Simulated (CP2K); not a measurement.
# 1,1-difluoroethane: bond lengths and angles

1,1-difluoroethane (C₂H₄F₂), its geometry optimised with PBE in CP2K. Hydrogen atoms carry no label.

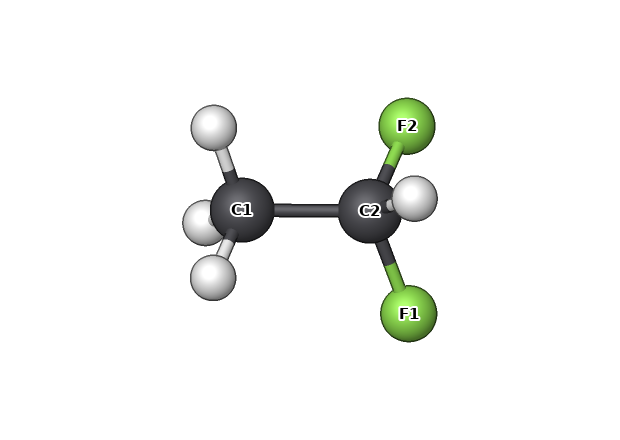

The atoms other than hydrogen don't lie in one plane. Among the bonds without hydrogen the shortest is a C–F bond with 1.392 Å, the longest a C–C bond with 1.506 Å.

| bond | length (Å) |
| --- | --- |
| C1–C2 | 1.506 |
| C2–F1 | 1.393 |
| C2–F2 | 1.392 |

| angle | degrees |
| --- | --- |
| C1–C2–F1 | 110.9 |
| C1–C2–F2 | 110.1 |
| F1–C2–F2 | 106.5 |

Run time: 55 s on 2 threads of Arm Neoverse V2, shared host (CP2K, relaxation, PBE, C2H4F2, 8 atoms, basis TZV2P-MOLOPT).
